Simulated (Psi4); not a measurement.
**CH2FNOSi (SMILES O=C=N[SiH2]F): HF/3-21G**

Aim: the vertical ionisation energy of CH2FNOSi at HF/3-21G, from 2 runs. The job is set up through a Python script.

Program for the calculation: Psi4 1.11.

2 further runs of the same task are left out: 2 set aside as unsound or not needed.

**1. The system as given**

The species is CH2FNOSi (7 atoms), meant as a singlet with charge 0. SMILES: `O=C=N[SiH2]F`. The coordinates come from a PBE0-D4/def2-TZVP relaxation. This is one conformer, not always the lowest.

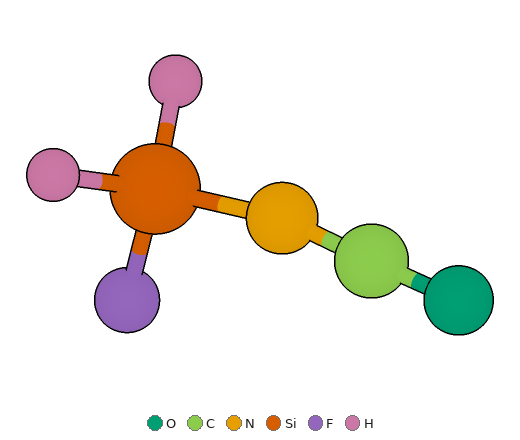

Viewed from a chosen angle; oxygen teal, carbon green, nitrogen amber, silicon orange, fluorine purple, hydrogen pink.

**2. Energy and gradient at HF/3-21G**

Contents of ch2fnosi.xyz:

```xyz
7
CH2FNOSi
O     -0.573800    -2.908000    -0.552000
C     -0.306900    -1.816900    -0.256100
N     -0.019000    -0.706200     0.076100
Si     0.212100     0.968300     0.188900
F     -0.420200     1.671000    -1.091000
H     -0.490300     1.470300     1.384800
H      1.659300     1.253600     0.203700
```

Contents of ch2fnosi.py:

```python
import psi4

psi4.set_memory(2200000000)
psi4.set_num_threads(1)
psi4.core.set_output_file('output.dat', False)

with open('ch2fnosi.xyz') as f:
    atoms = ''.join(f.readlines()[2:])
geom = psi4.geometry('0 1\n' + atoms + 'symmetry c1\nno_reorient\nno_com')

psi4.set_options({
    'basis': '3-21G',
    'puream': True,
    'e_convergence': 1e-09,
    'd_convergence': 1e-08,
    'scf_type': 'pk',
})

E, wfn = psi4.gradient("hf", molecule=geom, return_wfn=True)
psi4.oeprop(wfn, "LOWDIN_CHARGES", "WIBERG_LOWDIN_INDICES", "QUADRUPOLE")
print('gradient / Eh bohr^-1')
print(E.np.round(6))
print(f'energy = {wfn.energy():.10f} Eh')
```

Launch:

```console
$ python ch2fnosi.py
```

output.dat:

```text
gradient() will perform analytic gradient computation.

   => Loading Basis Set <=

    Name: 3-21G
    Role: ORBITAL
    Keyword: BASIS

         ---------------------------------------------------------
                                   SCF
                              RHF Reference
                        1 Threads,   2098 MiB Core
         ---------------------------------------------------------

  ==> Geometry <==

    Molecular point group: c1
    Full point group: C1

    Geometry (in Angstrom), charge = 0, multiplicity = 1:

       Center              X                  Y                   Z               Mass
    ------------   -----------------  -----------------  -----------------  -----------------
         O           -0.573800000000    -2.908000000000    -0.552000000000    15.994914619570
         C           -0.306900000000    -1.816900000000    -0.256100000000    12.000000000000
         N           -0.019000000000    -0.706200000000     0.076100000000    14.003074004430
         SI           0.212100000000     0.968300000000     0.188900000000    27.976926534650
         F           -0.420200000000     1.671000000000    -1.091000000000    18.998403162730
         H           -0.490300000000     1.470300000000     1.384800000000     1.007825032230
         H            1.659300000000     1.253600000000     0.203700000000     1.007825032230

  Running in c1 symmetry.

  Rotational constants: A =      0.39843  B =      0.06220  C =      0.05488 [cm^-1]
  Rotational constants: A =  11944.50651  B =   1864.78336  C =   1645.13616 [MHz]
  Nuclear repulsion =  204.922898825379804

  Charge       = 0
  Multiplicity = 1
  Electrons    = 46
  Nalpha       = 23
  Nbeta        = 23

  ==> Algorithm <==

  SCF Algorithm Type is PK.
  DIIS enabled.
  MOM disabled.
  Fractional occupation disabled.
  Guess Type is SAD.
  Energy threshold   = 1.00e-09
  Density threshold  = 1.00e-08
  Integral threshold = 1.00e-12

  ==> Primary Basis <==

  Basis Set: 3-21G
    Blend: 3-21G
    Number of shells: 31
    Number of basis functions: 53
    Number of Cartesian functions: 53
    Spherical Harmonics?: true
    Max angular momentum: 1

  ==> Integral Setup <==

  Using in-core PK algorithm.
   Calculation information:
      Number of atoms:                   7
      Number of AO shells:              31
      Number of primitives:             57
      Number of atomic orbitals:        53
      Number of basis functions:        53

      Integral cutoff                 1.00e-12
      Number of threads:                 1

  Performing in-core PK
  Using 2049192 doubles for integral storage.
  We computed 93524 shell quartets total.
  Whereas there are 123256 unique shell quartets.

  ==> DiskJK: Disk-Based J/K Matrices <==

    J tasked:                  Yes
    K tasked:                  Yes
    wK tasked:                  No
    Memory [MiB]:             1573
    Schwarz Cutoff:          1E-12

  Minimum eigenvalue in the overlap matrix is 9.4144126660E-03.
  Reciprocal condition number of the overlap matrix is 2.6717398565E-03.
    Using symmetric orthogonalization.

  ==> Pre-Iterations <==

  SCF Guess: Superposition of Atomic Densities via on-the-fly atomic UHF (no occupation information).

   -------------------------
    Irrep   Nso     Nmo
   -------------------------
     A         53      53
   -------------------------
    Total      53      53
   -------------------------

  ==> Iterations <==

                        Total Energy        Delta E     RMS |[F,P]|

   @RHF iter SAD:  -552.77498100480295   -5.52775e+02   0.00000e+00
   @RHF iter   1:  -553.71079322139019   -9.35812e-01   9.47923e-03 DIIS/ADIIS
   @RHF iter   2:  -553.77776180761612   -6.69686e-02   5.89405e-03 DIIS/ADIIS
   @RHF iter   3:  -553.80922897758876   -3.14672e-02   6.80561e-04 DIIS/ADIIS
   @RHF iter   4:  -553.80974437883788   -5.15401e-04   3.54145e-04 DIIS/ADIIS
   @RHF iter   5:  -553.80990063702473   -1.56258e-04   6.42931e-05 DIIS
   @RHF iter   6:  -553.80990746387158   -6.82685e-06   2.22211e-05 DIIS
   @RHF iter   7:  -553.80990825851779   -7.94646e-07   5.55232e-06 DIIS
   @RHF iter   8:  -553.80990834154397   -8.30262e-08   1.24620e-06 DIIS
   @RHF iter   9:  -553.80990834634486   -4.80088e-09   4.00427e-07 DIIS
   @RHF iter  10:  -553.80990834715681   -8.11951e-10   1.48367e-07 DIIS
   @RHF iter  11:  -553.80990834731642   -1.59616e-10   6.39001e-08 DIIS
   @RHF iter  12:  -553.80990834735405   -3.76303e-11   1.58179e-08 DIIS
   @RHF iter  13:  -553.80990834735474   -6.82121e-13   2.55805e-09 DIIS
  Energy and wave function converged.

  ==> Post-Iterations <==

    Orbital Energies [Eh]
    ---------------------

    Doubly Occupied:

       1A    -68.406821     2A    -26.150051     3A    -20.531042
       4A    -15.524039     5A    -11.381222     6A     -6.203099
       7A     -4.300033     8A     -4.299620     9A     -4.299604
      10A     -1.580279    11A     -1.497557    12A     -1.274222
      13A     -0.864760    14A     -0.725405    15A     -0.701907
      16A     -0.674987    17A     -0.672996    18A     -0.654202
      19A     -0.645676    20A     -0.583805    21A     -0.521052
      22A     -0.457818    23A     -0.439382

    Virtual:

      24A      0.151045    25A      0.188332    26A      0.198570
      27A      0.258641    28A      0.267878    29A      0.306444
      30A      0.394156    31A      0.394765    32A      0.446233
      33A      0.536749    34A      0.607846    35A      0.766753
      36A      0.900983    37A      0.903865    38A      1.270472
      39A      1.302344    40A      1.335560    41A      1.400264
      42A      1.481451    43A      1.492084    44A      1.828806
      45A      1.879820    46A      1.891625    47A      1.958599
      48A      2.295977    49A      2.324248    50A      2.430290
      51A      2.872406    52A      3.769056    53A      3.890119

    Final Occupation by Irrep:
              A
    DOCC [    23 ]
    NA   [    23 ]
    NB   [    23 ]

  @RHF Final Energy:  -553.80990834735474

   => Energetics <=

    Nuclear Repulsion Energy =            204.9228988253798036
    One-Electron Energy =               -1172.6864548877385914
    Two-Electron Energy =                 413.9536477150041378
    Total Energy =                       -553.8099083473546216

Computation Completed

Properties will be evaluated at   0.000000,   0.000000,   0.000000 [a0]

Properties computed using the SCF density matrix

 Multipole Moments:

 ------------------------------------------------------------------------------------
     Multipole            Electronic (a.u.)      Nuclear  (a.u.)        Total (a.u.)
 ------------------------------------------------------------------------------------

 L = 1.  Multiply by 2.5417464519 to convert [e a0] to [Debye]
 Dipole X            :         12.1087486          -11.7317977            0.3769508
 Dipole Y            :         15.2046184          -14.7203996            0.4842188
 Dipole Z            :         21.3947243          -20.7979478            0.5967765
 Magnitude           :                                                    0.8559801

 ------------------------------------------------------------------------------------

	total time  =          1 seconds =       0.02 minutes

         ------------------------------------------------------------
                                   SCF GRAD
         ------------------------------------------------------------

  ==> Geometry <==

    Molecular point group: c1
    Full point group: C1

    Geometry (in Angstrom), charge = 0, multiplicity = 1:

       Center              X                  Y                   Z               Mass
    ------------   -----------------  -----------------  -----------------  -----------------
         O           -0.573800000000    -2.908000000000    -0.552000000000    15.994914619570
         C           -0.306900000000    -1.816900000000    -0.256100000000    12.000000000000
         N           -0.019000000000    -0.706200000000     0.076100000000    14.003074004430
         SI           0.212100000000     0.968300000000     0.188900000000    27.976926534650
         F           -0.420200000000     1.671000000000    -1.091000000000    18.998403162730
         H           -0.490300000000     1.470300000000     1.384800000000     1.007825032230
         H            1.659300000000     1.253600000000     0.203700000000     1.007825032230

  Nuclear repulsion =  204.922898825379804

  ==> Basis Set <==

  Basis Set: 3-21G
    Blend: 3-21G
    Number of shells: 31
    Number of basis functions: 53
    Number of Cartesian functions: 53
    Spherical Harmonics?: true
    Max angular momentum: 1

  ==> DirectJKGrad: Integral-Direct SCF Gradients <==

    Gradient:                    1
    J tasked:                  Yes
    K tasked:                  Yes
    wK tasked:                  No
    Integrals threads:           1
    Schwarz Cutoff:          1E-12

  -Total Gradient:
     Atom            X                  Y                   Z
    ------   -----------------  -----------------  -----------------
       1        0.001729958986     0.007192494646     0.001917413720
       2       -0.010459800457    -0.033397855134    -0.013514771036
       3        0.011745699453     0.040011168498     0.014718890620
       4       -0.015309112685    -0.002205506712    -0.027610872172
       5        0.011883970901    -0.013073524047     0.024050705488
       6       -0.001990902417     0.000948052412     0.001414675359
       7        0.002400186221     0.000525170343    -0.000976041981

	total time  =          1 seconds =       0.02 minutes

Properties will be evaluated at   0.000000,   0.000000,   0.000000 [a0]
OEProp: No title given, name of density matrix used for the following properties is 'SCF density'

 Multipole Moments:

 ------------------------------------------------------------------------------------
     Multipole            Electronic (a.u.)      Nuclear  (a.u.)        Total (a.u.)
 ------------------------------------------------------------------------------------

 L = 1.  Multiply by 2.5417464519 to convert [e a0] to [Debye]
 Dipole X            :         12.1087486          -11.7317977            0.3769508
 Dipole Y            :         15.2046184          -14.7203996            0.4842188
 Dipole Z            :         21.3947243          -20.7979478            0.5967765
 Magnitude           :                                                    0.8559801

 L = 2.  Multiply by 1.3450342976 to convert [e a0^2] to [Debye ang]
 Quadrupole XX       :        -56.0768254           30.0477139          -26.0291115
 Quadrupole XY       :        -52.7507610           52.5072948           -0.2434662
 Quadrupole XZ       :        -26.9888243           26.2161064           -0.7727179
 Quadrupole YY       :       -507.2762645          474.7353131          -32.5409515
 Quadrupole YZ       :        -12.4495638           13.2201918            0.7706280
 Quadrupole ZZ       :        -84.4669307           57.2904231          -27.1765076
 Traceless XX        :        159.8631815         -157.3101028            2.5530787
 Traceless YY        :       -291.3362577          287.3774964           -3.9587613
 Traceless ZZ        :        131.4730762         -130.0673936            1.4056826

 ------------------------------------------------------------------------------------
  Lowdin Charges: (a.u.)
   Center  Symbol    Alpha    Beta     Spin     Total
       1     O     4.10178  4.10178  0.00000 -0.20357
       2     C     2.80431  2.80431  0.00000  0.39138
       3     N     3.78223  3.78223  0.00000 -0.56445
       4    SI     6.46151  6.46151  0.00000  1.07698
       5     F     4.69428  4.69428  0.00000 -0.38855
       6     H     0.57793  0.57793  0.00000 -0.15586
       7     H     0.57797  0.57797  0.00000 -0.15593

  Total alpha = 23.00000, Total beta = 23.00000, Total charge = -0.00000

  Wiberg Bond Indices using Orthogonal Lowdin Orbitals:

  Irrep: 1 Size: 7 x 7

                 1                   2                   3                   4                   5

    1     0.00000000000000     2.17581642366652     0.34601706047626     0.02289802371044     0.00408775056313
    2     2.17581642366652     0.00000000000000     2.03998993757412     0.07288819765322     0.00859169381012
    3     0.34601706047626     2.03998993757412     0.00000000000000     0.84398411160845     0.04350714528634
    4     0.02289802371044     0.07288819765322     0.84398411160845     0.00000000000000     0.93037838285107
    5     0.00408775056313     0.00859169381012     0.04350714528634     0.93037838285107     0.00000000000000
    6     0.00472145728338     0.00866754661514     0.02012553571320     0.90137943621819     0.03736321736872
    7     0.00477042312508     0.00868663556053     0.02012175363327     0.90128986002986     0.03736054550626

                 6                   7

    1     0.00472145728338     0.00477042312508
    2     0.00866754661514     0.00868663556053
    3     0.02012553571320     0.02012175363327
    4     0.90137943621819     0.90128986002986
    5     0.03736321736872     0.03736054550626
    6     0.00000000000000     0.01355693920211
    7     0.01355693920211     0.00000000000000

  Atomic Valences:

 #  #
 Irrep: 1
      1:    2.558311138824797
      2:    4.314640434879645
      3:    3.313745544291633
      4:    3.672818012071215
      5:    1.061288735385646
      6:    0.985814132400730
      7:    0.985786157057115
```

Standard output:

```text
gradient / Eh bohr^-1
[[ 0.00173   0.007192  0.001917]
 [-0.01046  -0.033398 -0.013515]
 [ 0.011746  0.040011  0.014719]
 [-0.015309 -0.002206 -0.027611]
 [ 0.011884 -0.013074  0.024051]
 [-0.001991  0.000948  0.001415]
 [ 0.0024    0.000525 -0.000976]]
energy = -553.8099083474 Eh
```

Run time: 3.9 s. Hardware: 1 thread of Intel Xeon Platinum 8259CL at 2.50GHz (Skylake/Cascade Lake), shared host; peak memory 0.19 GiB.

(Part 1 of 2 ends here.)
